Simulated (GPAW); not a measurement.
# Mean inner potential of MgS from a slab

MgS in the cubic space group Fm3̄m; a = 5.227 Å. An unrelaxed 10.5 Å thick slab with its faces normal to [001] was run with PBE in GPAW. The curves are averages over planes parallel to the faces: above, the electron density less that of free spherical atoms; below, what this does to the electrostatic potential. Grey lines mark the atomic planes; the vacuum lies on both sides.

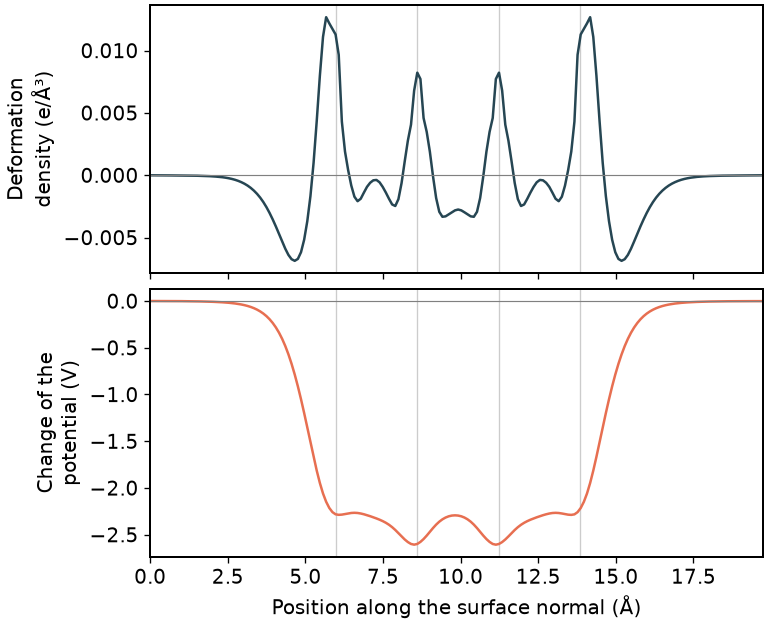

Averaged over the slab the potential changes by −2.27 V. Superposed free atoms alone have a mean inner potential of 13.63 V, so the slab comes to 11.36 V. Free atoms have wide outer clouds; in the solid these are drawn in, which lowers the mean potential.

Unless a measurement is named, the values are calculated.

Run times and hardware (GPAW, PBE, MgS, cutoff 450 eV), all on 4 MPI ranks of Intel Xeon Platinum 8488C (Sapphire Rapids), shared host:

| run | atoms | k-mesh | wall time |
| --- | --- | --- | --- |
| SCF and density | 2 | 6×6×6 | 4.7 s |
| slab of the crystal | – | 4×4×1 | 49 s |
